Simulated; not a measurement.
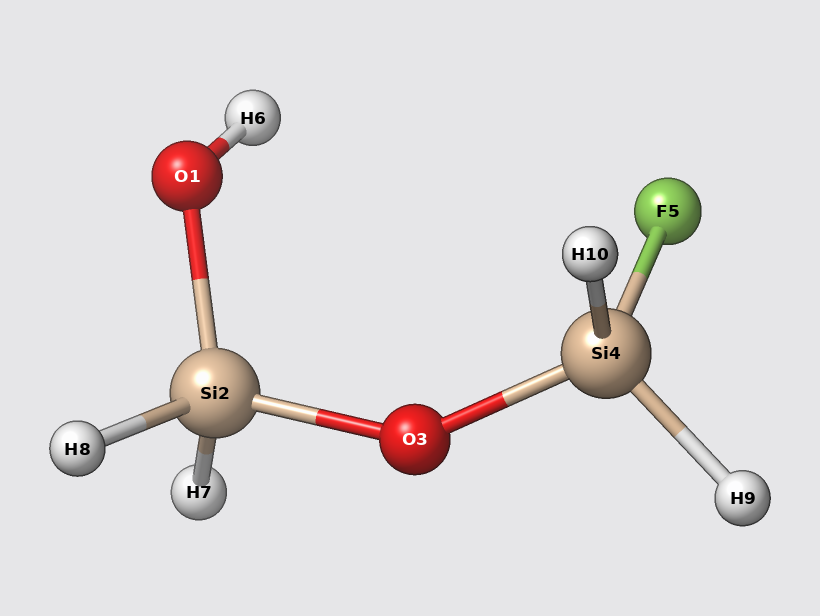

Atoms carry their numbers in the input. Computed geometry: PBE0-D4/def2-TZVP optimisation. No frequency run is at hand to confirm it as a minimum.

How are the neighbours of atom 3 arranged?

Answer. O3 has 2 neighbours (Si2 at 1.64, Si4 at 1.62 Å); the arrangement is bent.

Describe the coordination of atom 4.

Answer. Si4 has 4 neighbours (O3 at 1.62, F5 at 1.60, H9 at 1.48, H10 at 1.48 Å); the arrangement is tetrahedral.

Describe the coordination of atom 2.

Answer. Si2 has 4 neighbours (O1 at 1.64, O3 at 1.64, H7 at 1.48, H8 at 1.48 Å); the arrangement is tetrahedral.

What is the geometry at O1?

Answer. O1 has 2 neighbours (Si2 at 1.64, H6 at 0.96 Å); the arrangement is bent.

What is the dihedral angle Si2–O3–Si4–F5?

Answer. 44° in size, that is gauche.

Time and hardware: the PBE0-D4/def2-TZVP relaxation behind this (10 atoms in its input) took 57 s of wall time on one NVIDIA H100 GPU, with 2 threads of AMD EPYC 7R13. The host and GPU were shared with other jobs. The program was a development build.
